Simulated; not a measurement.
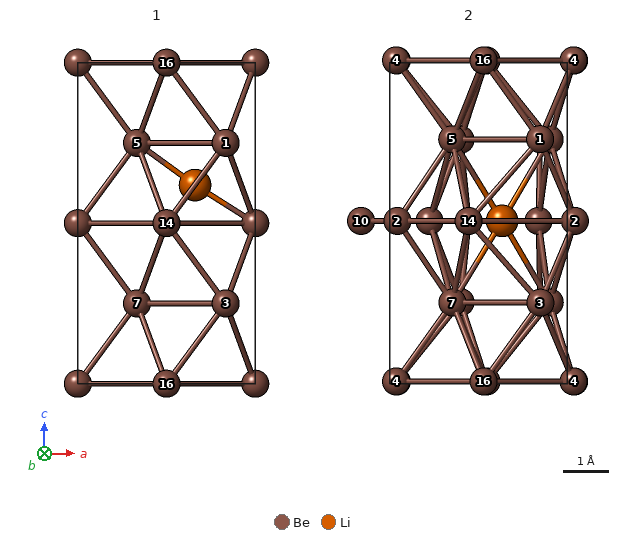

Two geometries of a defect cell of composition LiBe16, drawn at one scale. One is the start of a relaxation, the other its converged end. A ball-and-stick model of the cell of the calculation, reduced to other axes (origin shifted), seen along the b axis. Lengths and directions refer to the drawn axes.

Method: DFT PBE, scalar-relativistic, plane waves, PAW. Settings: plane-wave cutoff 420 eV; k-point mesh 5 × 5 × 3; occupations gaussian; smearing width 0.1 eV; no spin polarisation; atoms relaxed in a fixed cell; force threshold 0.03 eV/Å; at most 60 steps.

> Which geometry has the lower energy?

Structure 2 is the relaxed one. It is an interstitial Li in hcp Be. The run was meant to prepare an end point of a later path (interstitial hop) calculation, from a guessed geometry; whether the relaxed structure still is that end point isn't judged here. A Be atom moves most: 1.13 Å roughly along [−3 1 0]. By element the largest moves are Be 1.13 Å, Li 0.96 Å. The cell stays as it was. Some distances before and after: Be–Be 2.290 → 3.696 Å, Be–Be 2.229 → 3.259 Å, Be–Li 1.662 → 2.619 Å, Be–Be 3.196 → 2.244 Å. New near contacts form: Be–Li (2.76 → 2.00 Å), Be–Li (2.95 → 2.18 Å), Be–Li (2.95 → 2.22 Å). Near contacts open: Be–Li (1.66 → 2.62 Å). Bond angles that change, for instance: Be–Li–Be 94.2° → 178.7°, Be–Li–Be 175.3° → 107.9°, Be–Li–Be 175.3° → 114.9°. After 12 accepted moves (13 points after the start) the energy has fallen by 4.620 eV per cell of the calculation. Largest force component: 4.1 eV/Å at the start, 0.013 eV/Å at the end. 1 step only repeated the SCF at the same geometry. The run took of the order of 4 core-minutes on a shared host.

Limits of the set-up: the periodic images lie only 4.0 Å apart, so the values are limited by the cell's size.
